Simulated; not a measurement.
# Geometry relaxation, with input and output: SnPb4S5 (part 1 of 3)

System: SnPb4S5 (10 atoms in the cell).
Method: DFT, PBEsol, plane waves, PAW.

The structure was built on a prototype by a generator; it need not be a known phase. The run did not end well. Figures and captions count atoms from 1; the log counts them from 0 in places.

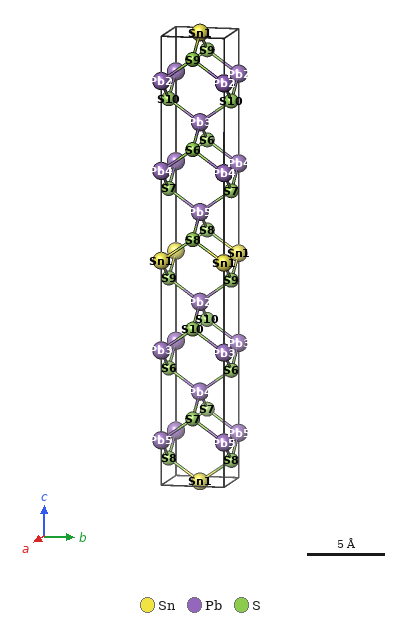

**Figure 1.** The structure as given in the input (ball-and-stick view of the cell 2 times as large as that of the calculation, set on its symmetry axes, seen slightly off an axis; atoms are numbered from 1 in the order of the input).

Input file:
```yaml
crystal:
  lattice:
    - [-2.11262432, 2.11262432, 14.92457453]
    - [2.11262432, -2.11262432, 14.92457453]
    - [2.11262432, 2.11262432, -14.92457453]
  atoms:
    - { symbol: Sn, position: [0.5, 0.5, 0.0] }
    - { symbol: Pb, position: [0.90011, 0.90011, 0.0] }
    - { symbol: Pb, position: [0.300027, 0.300027, 0.0] }
    - { symbol: Pb, position: [0.699973, 0.699973, 0.0] }
    - { symbol: Pb, position: [0.09989, 0.09989, 0.0] }
    - { symbol: S, position: [0.25, 0.75, 0.5] }
    - { symbol: S, position: [0.650004, 0.150004, 0.5] }
    - { symbol: S, position: [0.049301, 0.549301, 0.5] }
    - { symbol: S, position: [0.450699, 0.950699, 0.5] }
    - { symbol: S, position: [0.849996, 0.349996, 0.5] }
kpoints:
  mp_grid: { grid: [8, 8, 8] }
hamiltonian:
  xc: pbesol
scf:
  occupations: { method: fermi_dirac, width: 0.03 }
relax:
  f_tol: 0.01
  cell: {}
  max_steps: 120
output:
  write_density: true
  write_potential: true
  elf: true
  volumetric_format: npy
```

Launch command:
```bash
dft run input.yaml --threads 4 --pin off --max-ram 4608MiB --backend cpu --events-out ev --progress --plain --runs-dir out
```

The program's output:
```
basis.fft_grid_basis auto: the FFT boxes are laid along the combinations [[1, -1, 0], [0, 1, 0], [1, 0, 1]] of the cell's own vectors, 5.975, 15.221 and 4.225 Å long. The dense box has 40×108×30 points. Along the cell's own vectors, as sized, it would have 108×108×108, 9.72 times as many. Of the 8 symmetry operations that the crystal satisfies within crystal.symmetry.tolerance (time reversal apart; of a slab, those that keep its plane) the dense box along the cell's own vectors carries 8, and the one as laid loses 7 of those. basis.fft_grid_basis: typed keeps the cell's own vectors: state it where this run's energies or levels are differenced outside the engine with another run's, or held beside a run that keeps those vectors. Those combinations have planes normal to reciprocal vector 3, as the cell's own vectors have. Each planar average written beside output.write_density, output.write_potential has a row for each plane of the box: 30. The volumetric files lie along those combinations, not along the cell's own vectors: a cube or XSF file states them, and fields.json those of NumPy files.
Engine: dft, aarch64-unknown-linux-gnu
Pseudopotentials: kind: paw
Pseudopotential: Sn, paw, valence charge 14, recommended cutoff 420 eV (normal), Sn.paw
Pseudopotential: Pb, paw, valence charge 14, recommended cutoff 420 eV (normal), Pb.paw
Pseudopotential: S, paw, valence charge 6, recommended cutoff 420 eV (normal), S.paw
Functional definition: PBEsol
  exchange = pbesol_x
  correlation = pbesol_c
Crystal: 10 atoms, lattice volume = 266.444 Å³
Basis set: ecut = 420 eV, 5173 PW (Γ), FFT grids on a1−a2, a2, a1+a3, exchange–correlation on 80×216×60 points (8 copies of the dense FFT grid, shifted against one another)
Bands: 60, of which v1, the nominal top of the filled ones, is band 50 counted from 1 (49 counted from 0)
Symmetry: 8 space group operations
Space group: I-4m2 (ITA 119), of the structure as read, at distance tolerance 6.4e-5 Å
k-points: 59 of 512 (time reversal used)
Non-local potential: Sn, projectors of the file, l = 0: 2, l = 1: 2, l = 2: 2, l = 3: 2
Non-local potential: Pb, projectors of the file, l = 0: 2, l = 1: 2, l = 2: 2, l = 3: 2
Non-local potential: S, projectors of the file, l = 0: 2, l = 1: 2, l = 2: 2
PAW form: soft (Blöchl's): semilocal exchange-correlation on the pseudo side does not see the compensation charge
PAW frozen core: Sn, regenerated for the run's functional, and the local potential with it (the file was generated under x = pbe(κ = 0.804, μ = 0.2195149727645171), c = pbe(β = 0.06672455060314922))
PAW frozen core: Pb, regenerated for the run's functional, and the local potential with it (the file was generated under x = pbe(κ = 0.804, μ = 0.2195149727645171), c = pbe(β = 0.06672455060314922))
PAW frozen core: S, regenerated for the run's functional, and the local potential with it (the file was generated under x = pbe(κ = 0.804, μ = 0.2195149727645171), c = pbe(β = 0.06672455060314922))
PAW one-centre angular grid: Sn, 590 points (default); XC on 64 Gauss nodes
PAW one-centre angular grid: Pb, 590 points (default); XC on 64 Gauss nodes
PAW one-centre angular grid: S, 110 points (default); XC on 64 Gauss nodes
Initial density: superposition of atomic densities (neutral atoms: chi_scale 0, normalization atom), corrected by the library's trained network
Initial wavefunctions: pseudopotential atomic-orbital guess
Functional: x = pbesol(κ = 0.804, μ = 0.12345679012345678), c = pbesol(β = 0.046)
SCF iter   1: F=—  HF=-57393.115114 eV  |F-HF|=—  |Δ(HF+E_count)|=         —  Δρ=4.22e-3  dr2=1.33e-1  ethr=1.77e-3  ⟨swp⟩=8.1  Hψ=16831  notcnv=0  defer=14
preconditioner: auto → LDOS  [metal: Δε(μ)=0.032 eV  Ē_g=14.556 eV  σ=0.030 eV  W_gap=0.26  n_scr=62 (ndim 8)  ℏωp=22.7 eV  f_vac=0.021  D(μ)=3.51/eV (n_scr^D=14)  β→1.0]
SCF iter   2: F=—  HF=-57393.098237 eV  |F-HF|=—  |Δ(HF+E_count)|=   1.69e-2  Δρ=2.13e-3  dr2=1.78e-2  ethr=1.33e-4  ⟨swp⟩=4.1  Hψ=7450  notcnv=0  defer=174
SCF iter   3: F=—  HF=-57393.093861 eV  |F-HF|=—  |Δ(HF+E_count)|=   4.38e-3  Δρ=8.00e-4  dr2=5.46e-3  ethr=1.78e-5  ⟨swp⟩=2.3  Hψ=6468  notcnv=0  defer=174
SCF iter   4: F=—  HF=-57393.093061 eV  |F-HF|=—  |Δ(HF+E_count)|=   8.00e-4  Δρ=3.41e-4  dr2=5.07e-4  ethr=5.46e-6  ⟨swp⟩=2.0  Hψ=5909  notcnv=0  defer=174
SCF iter   5: F=—  HF=-57393.092939 eV  |F-HF|=—  |Δ(HF+E_count)|=   1.22e-4  Δρ=9.01e-5  dr2=3.44e-5  ethr=5.07e-7  ⟨swp⟩=3.0  Hψ=6080  notcnv=0  defer=174
SCF iter   6: F=—  HF=-57393.092780 eV  |F-HF|=—  |Δ(HF+E_count)|=   1.59e-4  Δρ=4.35e-5  dr2=5.81e-6  ethr=3.44e-8  ⟨swp⟩=2.7  Hψ=6160  notcnv=0  defer=174
SCF iter   7: F=—  HF=-57393.092779 eV  |F-HF|=—  |Δ(HF+E_count)|=   1.28e-6  Δρ=1.24e-5  dr2=1.22e-6  ethr=5.81e-9  ⟨swp⟩=2.0  Hψ=5884  notcnv=0  defer=174
SCF iter   8: F=—  HF=-57393.092779 eV  |F-HF|=—  |Δ(HF+E_count)|=   8.72e-8  Δρ=4.24e-6  dr2=1.29e-7  ethr=1.22e-9  ⟨swp⟩=2.9  Hψ=6164  notcnv=0  defer=174
SCF iter   9: F=-57393.092779 eV  HF=-57393.092779 eV  |F-HF|=1.83e-9  |Δ(HF+E_count)|=   3.71e-8  Δρ=9.29e-7  dr2=4.57e-9  ethr=1.00e-10  ⟨swp⟩=9.7  Hψ=23927  notcnv=0
SCF 1 converged in 9 iterations: F = -57393.092779 eV  dr2 = 4.57e-9
  greatest PAW one-centre occupation: 0.992 electrons in one spin orbital (limit 2), on the Sn atom at site 0 (counted from 0), in its partial waves of l = 2
relax step   1: F+E_penalty+E_count = -57393.09277863 eV  Δ(F+E_penalty+E_count) = +0.000e0 eV  max|allowed force component| = 8.408e-1 eV/Å  Δτ_max = 0.0000 Å  P = +16.533 GPa  Ω = 266.444 Å³  (9 SCF iters, dr2 threshold 1.00e-7 eV, accepted)
Crystal: 10 atoms, lattice volume = 307.263 Å³
Basis set: ecut = 420 eV, 6053 PW (Γ), FFT grids on a1−a2, a2, a1+a3, exchange–correlation on 80×216×60 points (8 copies of the dense FFT grid, shifted against one another)
Initial density: handed on by an earlier stage of this run
Initial wavefunctions: those handed on with the density
iter 1 solved again at ethr=3.10e-4 eV; its pass at ethr=3.10e-3 eV (dr2=3.10e-1 eV) is discarded
SCF iter   1: F=—  HF=-57395.879724 eV  |F-HF|=—  |Δ(HF+E_count)|=         —  Δρ=3.30e-3  dr2=3.14e-1  ethr=3.10e-4  ⟨swp⟩=2.6  Hψ=22256  notcnv=0  defer=1
preconditioner: auto → LDOS  [metal: Δε(μ)=0.003 eV  Ē_g=14.241 eV  σ=0.030 eV  W_gap=0.03  n_scr=62 (ndim 8)  ℏωp=21.2 eV  f_vac=0.092  D(μ)=2.99/eV (n_scr^D=6)  β→1.0]
SCF iter   2: F=—  HF=-57395.862296 eV  |F-HF|=—  |Δ(HF+E_count)|=   1.74e-2  Δρ=2.31e-3  dr2=2.73e-2  ethr=3.10e-4  ⟨swp⟩=4.4  Hψ=6535  notcnv=0  defer=51
SCF iter   3: F=—  HF=-57395.858318 eV  |F-HF|=—  |Δ(HF+E_count)|=   3.98e-3  Δρ=1.30e-3  dr2=2.05e-2  ethr=2.73e-5  ⟨swp⟩=3.1  Hψ=6990  notcnv=0  defer=140
SCF iter   4: F=—  HF=-57395.855755 eV  |F-HF|=—  |Δ(HF+E_count)|=   2.56e-3  Δρ=4.91e-4  dr2=4.32e-3  ethr=2.05e-5  ⟨swp⟩=2.4  Hψ=5622  notcnv=0  defer=140
SCF iter   5: F=—  HF=-57395.855388 eV  |F-HF|=—  |Δ(HF+E_count)|=   3.67e-4  Δρ=2.62e-4  dr2=8.35e-4  ethr=4.32e-6  ⟨swp⟩=2.2  Hψ=4681  notcnv=0  defer=140
SCF iter   6: F=—  HF=-57395.855165 eV  |F-HF|=—  |Δ(HF+E_count)|=   2.23e-4  Δρ=4.51e-5  dr2=1.06e-5  ethr=8.35e-7  ⟨swp⟩=2.0  Hψ=4262  notcnv=0  defer=142
SCF iter   7: F=-57395.855166 eV  HF=-57395.855167 eV  |F-HF|=2.71e-7  |Δ(HF+E_count)|=   1.67e-6  Δρ=1.44e-5  dr2=8.32e-7  ethr=1.00e-9  ⟨swp⟩=9.3  Hψ=29050  notcnv=0
SCF 2 converged in 7 iterations: F = -57395.855166 eV  dr2 = 8.32e-7
relax step   2: F+E_penalty+E_count = -57395.85516647 eV  Δ(F+E_penalty+E_count) = -2.762e0 eV  max|allowed force component| = 1.367e-1 eV/Å  Δτ_max = 0.0617 Å  P = +5.743 GPa  Ω = 307.263 Å³  energy of the carried Pulay correction = -4.730e-3 eV  (7 SCF iters, dr2 threshold 1.00e-6 eV, accepted)
Crystal: 10 atoms, lattice volume = 334.548 Å³
Basis set: ecut = 420 eV, 6589 PW (Γ), FFT grids on a1−a2, a2, a1+a3, exchange–correlation on 80×216×60 points (8 copies of the dense FFT grid, shifted against one another)
iter 1 solved again at ethr=8.15e-5 eV; its pass at ethr=3.10e-3 eV (dr2=8.15e-2 eV) is discarded
SCF iter   1: F=—  HF=-57396.448448 eV  |F-HF|=—  |Δ(HF+E_count)|=         —  Δρ=2.00e-3  dr2=8.13e-2  ethr=8.15e-5  ⟨swp⟩=3.1  Hψ=20139  notcnv=0  defer=1
preconditioner: auto → LDOS  [metal: Δε(μ)=0.025 eV  Ē_g=14.060 eV  σ=0.030 eV  W_gap=0.20  n_scr=62 (ndim 8)  ℏωp=20.3 eV  f_vac=0.120  D(μ)=0.98/eV (n_scr^D=2)  β→1.0]
SCF iter   2: F=—  HF=-57396.453679 eV  |F-HF|=—  |Δ(HF+E_count)|=   5.23e-3  Δρ=2.08e-3  dr2=8.43e-2  ethr=8.13e-5  ⟨swp⟩=4.7  Hψ=8939  notcnv=0  defer=72
SCF iter   3: F=—  HF=-57396.442068 eV  |F-HF|=—  |Δ(HF+E_count)|=   1.16e-2  Δρ=6.09e-4  dr2=6.39e-3  ethr=8.13e-5  ⟨swp⟩=3.6  Hψ=6971  notcnv=0  defer=181
SCF iter   4: F=—  HF=-57396.441419 eV  |F-HF|=—  |Δ(HF+E_count)|=   6.49e-4  Δρ=1.87e-4  dr2=3.15e-4  ethr=6.39e-6  ⟨swp⟩=2.0  Hψ=4268  notcnv=0  defer=181
SCF iter   5: F=—  HF=-57396.441418 eV  |F-HF|=—  |Δ(HF+E_count)|=   1.49e-6  Δρ=6.50e-5  dr2=2.99e-5  ethr=3.15e-7  ⟨swp⟩=2.0  Hψ=4749  notcnv=0  defer=183
SCF iter   6: F=—  HF=-57396.441429 eV  |F-HF|=—  |Δ(HF+E_count)|=   1.17e-5  Δρ=4.10e-5  dr2=2.00e-5  ethr=2.99e-8  ⟨swp⟩=2.3  Hψ=5588  notcnv=0  defer=183
SCF iter   7: F=-57396.441428 eV  HF=-57396.441428 eV  |F-HF|=4.46e-7  |Δ(HF+E_count)|=   1.53e-6  Δρ=8.23e-6  dr2=3.75e-7  ethr=1.00e-9  ⟨swp⟩=9.0  Hψ=27314  notcnv=0
SCF 3 converged in 7 iterations: F = -57396.441428 eV  dr2 = 3.75e-7
relax step   3: F+E_penalty+E_count = -57396.44142811 eV  Δ(F+E_penalty+E_count) = -5.863e-1 eV  max|allowed force component| = 6.952e-2 eV/Å  Δτ_max = 0.0317 Å  P = +1.318 GPa  Ω = 334.548 Å³  energy of the carried Pulay correction = -7.537e-3 eV  (7 SCF iters, dr2 threshold 1.00e-6 eV, accepted)
Crystal: 10 atoms, lattice volume = 343.779 Å³
Basis set: ecut = 420 eV, 6709 PW (Γ), FFT grids on a1−a2, a2, a1+a3, exchange–correlation on 80×216×60 points (8 copies of the dense FFT grid, shifted against one another)
iter 1 solved again at ethr=1.09e-5 eV; its pass at ethr=3.10e-3 eV (dr2=1.09e-2 eV) is discarded
SCF iter   1: F=—  HF=-57396.486016 eV  |F-HF|=—  |Δ(HF+E_count)|=         —  Δρ=6.63e-4  dr2=1.04e-2  ethr=1.09e-5  ⟨swp⟩=3.4  Hψ=18830  notcnv=0  defer=1
preconditioner: auto → LDOS  [metal: Δε(μ)=0.010 eV  Ē_g=12.945 eV  σ=0.030 eV  W_gap=0.08  n_scr=62 (ndim 8)  ℏωp=19.0 eV  f_vac=0.120  D(μ)=0.68/eV (n_scr^D=2)  β→1.0]
SCF iter   2: F=—  HF=-57396.488255 eV  |F-HF|=—  |Δ(HF+E_count)|=   2.24e-3  Δρ=9.11e-4  dr2=2.39e-2  ethr=1.04e-5  ⟨swp⟩=4.8  Hψ=7569  notcnv=0  defer=8  recentre
SCF iter   3: F=—  HF=-57396.485049 eV  |F-HF|=—  |Δ(HF+E_count)|=   3.21e-3  Δρ=2.95e-4  dr2=2.15e-3  ethr=1.04e-5  ⟨swp⟩=3.8  Hψ=6866  notcnv=0  defer=32
SCF iter   4: F=—  HF=-57396.484850 eV  |F-HF|=—  |Δ(HF+E_count)|=   2.00e-4  Δρ=7.23e-5  dr2=4.73e-5  ethr=2.15e-6  ⟨swp⟩=1.5  Hψ=4069  notcnv=0  defer=39
SCF iter   5: F=—  HF=-57396.484899 eV  |F-HF|=—  |Δ(HF+E_count)|=   4.91e-5  Δρ=3.15e-5  dr2=9.22e-6  ethr=4.73e-8  ⟨swp⟩=2.1  Hψ=4702  notcnv=0  defer=38
SCF iter   6: F=—  HF=-57396.484899 eV  |F-HF|=—  |Δ(HF+E_count)|=   1.88e-7  Δρ=1.34e-5  dr2=1.10e-6  ethr=9.22e-9  ⟨swp⟩=2.0  Hψ=4297  notcnv=0  defer=38
SCF iter   7: F=-57396.484900 eV  HF=-57396.484899 eV  |F-HF|=1.04e-7  |Δ(HF+E_count)|=   4.42e-7  Δρ=4.29e-6  dr2=9.09e-8  ethr=1.00e-9  ⟨swp⟩=9.6  Hψ=24208  notcnv=0
SCF 4 converged in 7 iterations: F = -57396.484900 eV  dr2 = 9.09e-8
relax step   4: F+E_penalty+E_count = -57396.48489953 eV  Δ(F+E_penalty+E_count) = -4.347e-2 eV  max|allowed force component| = 3.207e-2 eV/Å  Δτ_max = 0.0089 Å  P = +0.175 GPa  Ω = 343.779 Å³  energy of the carried Pulay correction = -8.431e-3 eV  (7 SCF iters, dr2 threshold 1.00e-6 eV, accepted)
Crystal: 10 atoms, lattice volume = 345.335 Å³
Basis set: ecut = 420 eV, 6733 PW (Γ), FFT grids on a1−a2, a2, a1+a3, exchange–correlation on 80×216×60 points (8 copies of the dense FFT grid, shifted against one another)
iter 1 solved again at ethr=7.98e-7 eV; its pass at ethr=3.10e-3 eV (dr2=7.98e-4 eV) is discarded
SCF iter   1: F=—  HF=-57396.486148 eV  |F-HF|=—  |Δ(HF+E_count)|=         —  Δρ=1.60e-4  dr2=6.45e-4  ethr=7.98e-7  ⟨swp⟩=3.2  Hψ=17605  notcnv=0
preconditioner: auto → LDOS  [metal: Δε(μ)=0.011 eV  Ē_g=12.932 eV  σ=0.030 eV  W_gap=0.09  n_scr=62 (ndim 8)  ℏωp=19.0 eV  f_vac=0.118  D(μ)=0.63/eV (n_scr^D=2)  β→1.0]
SCF iter   2: F=—  HF=-57396.486372 eV  |F-HF|=—  |Δ(HF+E_count)|=   2.24e-4  Δρ=2.57e-4  dr2=2.21e-3  ethr=6.45e-7  ⟨swp⟩=2.1  Hψ=6201  notcnv=0  recentre
SCF iter   3: F=—  HF=-57396.486075 eV  |F-HF|=—  |Δ(HF+E_count)|=   2.97e-4  Δρ=6.84e-5  dr2=1.19e-4  ethr=6.45e-7  ⟨swp⟩=2.1  Hψ=6133  notcnv=0
SCF iter   4: F=—  HF=-57396.486063 eV  |F-HF|=—  |Δ(HF+E_count)|=   1.23e-5  Δρ=1.63e-5  dr2=1.88e-6  ethr=1.19e-7  ⟨swp⟩=2.0  Hψ=3991  notcnv=0
SCF iter   5: F=—  HF=-57396.486115 eV  |F-HF|=—  |Δ(HF+E_count)|=   5.21e-5  Δρ=5.64e-6  dr2=1.55e-7  ethr=1.88e-9  ⟨swp⟩=2.0  Hψ=4845  notcnv=0
SCF iter   6: F=-57396.486115 eV  HF=-57396.486115 eV  |F-HF|=6.19e-8  |Δ(HF+E_count)|=   6.00e-8  Δρ=2.72e-6  dr2=8.89e-8  ethr=9.99e-11  ⟨swp⟩=9.6  Hψ=23587  notcnv=0
SCF 5 converged in 6 iterations: F = -57396.486115 eV  dr2 = 8.89e-8
relax step   5: F+E_penalty+E_count = -57396.48611484 eV  Δ(F+E_penalty+E_count) = -1.215e-3 eV  max|allowed force component| = 9.848e-3 eV/Å  Δτ_max = 0.0032 Å  P = -0.004 GPa  Ω = 345.335 Å³  energy of the carried Pulay correction = -8.579e-3 eV  (6 SCF iters, dr2 threshold 9.99e-8 eV, accepted)
Crystal: 10 atoms, lattice volume = 345.457 Å³
Basis set: ecut = 420 eV, 6725 PW (Γ), FFT grids on a1−a2, a2, a1+a3, exchange–correlation on 80×216×60 points (8 copies of the dense FFT grid, shifted against one another)
iter 1 solved again at ethr=1.03e-7 eV; its pass at ethr=3.10e-3 eV (dr2=1.03e-4 eV) is discarded
```

Cost: the PBEsol relaxation behind this (10 atoms in its input) was stopped at its time limit after 5.7 min of wall time on 4 threads of Arm Neoverse V1, with a peak memory of 1.1 GiB. The host was shared, so the time is rough. The program was a development build.
